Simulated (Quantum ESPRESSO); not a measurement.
# Band gap under strain: In₂S₂ monolayer

Runs of an In₂S₂ monolayer, by vdW-DF-cx in Quantum ESPRESSO; each point is a run of its own. Spin–orbit coupling is left out.

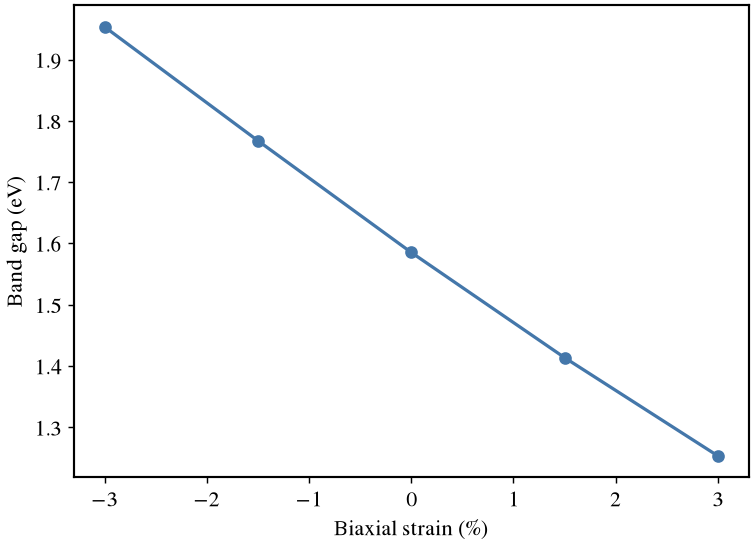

The gap is 1.59 eV in the starting cell, from which the strain counts, 1.95 eV at −3 % and 1.25 eV at +3 %. Among these cells the one at −1.5 % has the lowest energy, so the starting cell isn't quite the equilibrium of this functional. The gaps are taken between the mesh's k-points, so a finer mesh can make them a little smaller.

| Biaxial strain (%) | Band gap (eV) |
| --- | --- |
| −3 | 1.95 |
| −1.5 | 1.77 |
| 0 | 1.59 |
| 1.5 | 1.41 |
| 3 | 1.25 |

Values given without a source come from calculations.

Measured cost: 14 min on 2 MPI ranks of Arm Neoverse V1, shared host (Quantum ESPRESSO, whole script of 5 runs, vdW-DF-cx, InS, k-mesh 12×12×1, cutoff 40 Ry).

[This study's Quantum ESPRESSO runs used version 7.5.]
